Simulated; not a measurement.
# What passes: C₂ in line between two W chains

The transmission of C₂ in line between two W chains, at zero bias (PBE). The grey steps count the channels that the perfect lead has open at each energy, the most that could pass. The atoms stand where they were built, without relaxation. Spin–orbit coupling is left out. Both spins are treated alike.

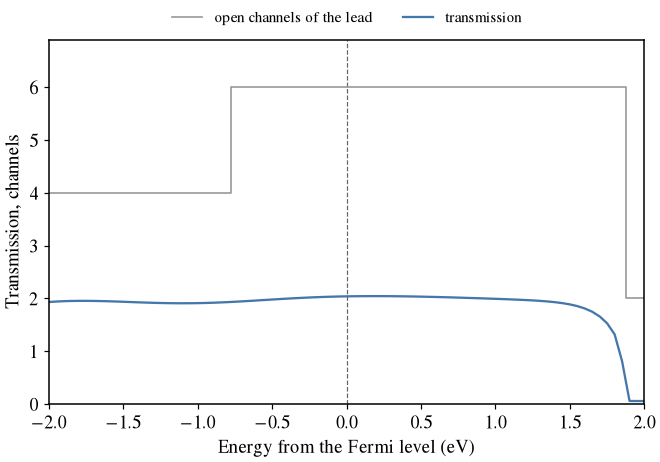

At the Fermi level the lead offers six channels for each spin, of which 2.04 get through. That makes a conductance of 2.04 G₀ (G₀ = 2e²/h). The leads are straight, evenly spaced chains, which a free chain of such atoms needn't be.

Values given without a source come from calculations.

Measured cost: 34 min on 2 threads of Arm Neoverse V1, shared host (SCF and transmission, PBE, W7C, 16 atoms, k-mesh 1×1×3, cutoff 420 eV).
